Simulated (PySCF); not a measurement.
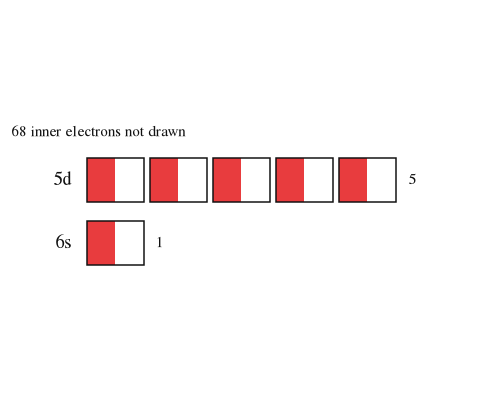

Fig. 1: The outer shells of the nominal configuration: a box for each of the 2l + 1 orbitals, shaded by the share of the shell that is filled, with the electron count at the right.

Run report: W, atomic calculation

System: W, configuration 1s2 2s2 2p6 3s2 3p6 3d10 4s2 4p6 4d10 4f14 5s2 5p6 5d5 6s1, multiplicity 7.
Method: unrestricted M06, aug-cc-pwCVDZ-PP with ECP60, scalar-relativistic core potential (PySCF).

### Input file
```python
from pyscf import gto, scf, dft, mp, cc
mol = gto.M(atom="W 0 0 0", charge=0, spin=6, symmetry="D2h",
            basis="aug-cc-pwCVDZ-PP",
            ecp="aug-cc-pwCVDZ-PP")
mf = dft.UKS(mol, xc="M06")
mf.irrep_nelec = {'Ag': (4, 1), 'B1g': (1, 0), 'B2g': (1, 0), 'B3g': (1, 0), 'B1u': (1, 1), 'B2u': (1, 1), 'B3u': (1, 1)}
mf.kernel()
```

The script is an equivalent of what the driver set up; the driver started from orbitals of its own, so the log can be shorter than this script's would be, and it computed the properties (radii, ⟨L²⟩, response) afterwards. It held the occupations shell by shell, which the script's counts by irreducible representation don't always enforce.

Hardware: 1 CPU thread, shared host.

### Output (extracts)
```
damping factor = 0
level_shift factor = 0
DIIS = <class 'pyscf.scf.diis.CDIIS'>
diis_start_cycle = 1
diis_space = 10
diis_damp = 0
SCF conv_tol = 1e-09
SCF conv_tol_grad = None
number electrons alpha = 10  beta = 4
XC functionals = M06
    Y. Zhao and D. G. Truhlar.,  Theor. Chem. Acc. 120, 215 (2008)
    Y. Zhao and D. G. Truhlar.,  Theor. Chem. Acc. 120, 215 (2008)
cycle= 1 E= -67.2394253645743  delta_E= -0.00504  |g|= 0.0114  |ddm|= 0.624
cycle= 2 E= -67.2394718309692  delta_E= -4.65e-05  |g|= 0.00737  |ddm|= 0.0829
cycle= 3 E= -67.2394901707504  delta_E= -1.83e-05  |g|= 0.00209  |ddm|= 0.027
cycle= 4 E= -67.2394922833664  delta_E= -2.11e-06  |g|= 0.000475  |ddm|= 0.00863
cycle= 5 E= -67.2394923930283  delta_E= -1.1e-07  |g|= 0.00027  |ddm|= 0.00191
cycle= 6 E= -67.2394924757144  delta_E= -8.27e-08  |g|= 0.000848  |ddm|= 0.000821
cycle= 7 E= -67.2394923596307  delta_E= 1.16e-07  |g|= 0.000287  |ddm|= 0.00147
cycle= 8 E= -67.239492351426  delta_E= 8.2e-09  |g|= 0.000313  |ddm|= 0.0001
cycle= 9 E= -67.2394923908578  delta_E= -3.94e-08  |g|= 0.000197  |ddm|= 0.000613
cycle= 10 E= -67.2394924025814  delta_E= -1.17e-08  |g|= 0.000193  |ddm|= 0.000235
[... 81 cycles left out ...]
cycle= 42 E= -67.2394923113271  delta_E= 1.27e-07  |g|= 0.000392  |ddm|= 0.00193
cycle= 43 E= -67.2394924107279  delta_E= -9.94e-08  |g|= 0.000238  |ddm|= 0.00183
cycle= 44 E= -67.2394924042596  delta_E= 6.47e-09  |g|= 0.000202  |ddm|= 0.000182
cycle= 45 E= -67.2394924083343  delta_E= -4.07e-09  |g|= 0.000214  |ddm|= 0.000142
cycle= 46 E= -67.2394924018922  delta_E= 6.44e-09  |g|= 0.0002  |ddm|= 0.000136
cycle= 47 E= -67.2394924103736  delta_E= -8.48e-09  |g|= 0.000222  |ddm|= 0.000177
cycle= 48 E= -67.2394924035237  delta_E= 6.85e-09  |g|= 0.000201  |ddm|= 0.000128
cycle= 49 E= -67.2394923988994  delta_E= 4.62e-09  |g|= 0.000196  |ddm|= 8.73e-05
cycle= 50 E= -67.2394925441929  delta_E= -1.45e-07  |g|= 0.00176  |ddm|= 0.00103
cycle= 51 E= -67.2394924071621  delta_
```

### What the run reported

```tsv
quantity	value
outcome	not converged
total energy (valence electrons, under a core potential)	−67.239492 hartree
⟨S²⟩	12.001
SCF iterations	170
CPU time	95 s (integrals apart)
```

### What went wrong

The run did not meet its convergence test in 170 iterations, so its last values are not results. This is not the ground configuration of the species.
